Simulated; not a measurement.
System: EuS, space group Fm-3m (No. 225), 2 atoms in the cell, rocksalt type.

Space group Fm-3m (No. 225). a = 5.957 Å, b = 5.957 Å, c = 5.957 Å, α = 90.00°, β = 90.00°, γ = 90.00°
| atom | site | symmetry | x | y | z |
| --- | --- | --- | --- | --- | --- |
| Eu | 4b | m-3m | 0.5000 | 0.0000 | 0.0000 |
| S | 4a | m-3m | 0.0000 | 0.0000 | 0.0000 |

Method: DFT PBE+U, scalar-relativistic, plane waves, PAW, Ueff = 5 eV on Eu f, spin-polarised, 4×4×4 k mesh, Gaussian smearing of 0.05 eV.

How will the Eu f shell be filled?

Counting eigenvalues over 0.6 as filled, Eu has 7 filled f states (f⁷), 7 up and 0 down; the eigenvalues sum to 7.0.

The k mesh is coarse for this system. Spin-orbit coupling is left out, which matters for Eu. Open shells can settle in several states, and this one need not be the lowest.

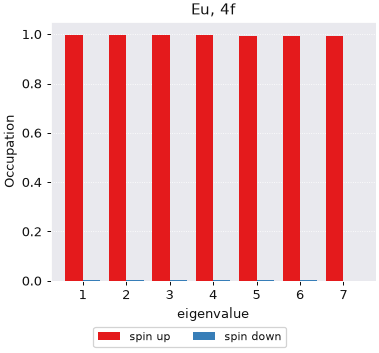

Eigenvalues of the local occupation matrix of the f shell (Löwdin-orthogonalised atomic projectors).

Run time: the PBE+U single point behind this (2 atoms in its input) took 0.94 s on 4 threads of AMD EPYC 9R45 (Zen 5), with a peak memory of 0.44 GiB. The host was shared, so the time is rough. The program was a development build.
